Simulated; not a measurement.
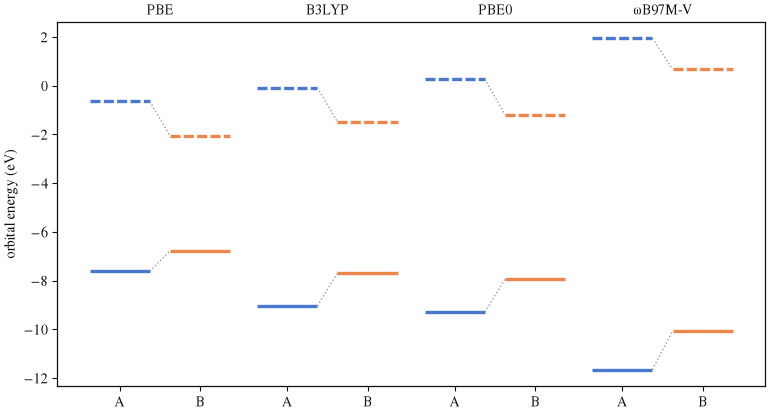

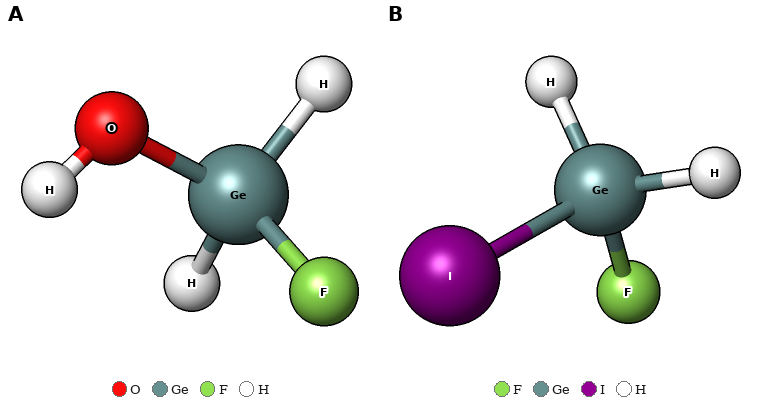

One change: A, GeH₃OF (SMILES [OH][GeH2][F]), becomes B, GeH₂IF (SMILES [F][GeH2][I]). OH on Ge is replaced by I. HOMO (solid) and LUMO (dashed) computed in def2-TZVPP at PBE0-D4/def2-TZVP geometries, both minima by their frequencies, gas phase. Empty levels above zero depend strongly on the basis.

> What does the change do to HOMO and LUMO?

PBE: the HOMO rises by 0.84 eV, the LUMO falls by 1.41 eV, and the separation goes from 6.97 to 4.73 eV. B3LYP: the HOMO rises by 1.35 eV, the LUMO falls by 1.40 eV, and the separation goes from 8.96 to 6.21 eV. PBE0: the HOMO rises by 1.35 eV, the LUMO falls by 1.46 eV, and the separation goes from 9.56 to 6.75 eV. ωB97M-V: the HOMO rises by 1.59 eV, the LUMO falls by 1.28 eV, and the separation goes from 13.60 to 10.74 eV.

> Do the functionals agree on the effect?

They agree on the direction for both levels; the HOMO shift lies between 0.84 and 1.59 eV and the LUMO shift between −1.46 and −1.28 eV, while the separations themselves differ by up to 6.6 eV between functionals.

Known limits of this run: core potentials past krypton; spin-orbit coupling is left out, and with I it can shift these values.
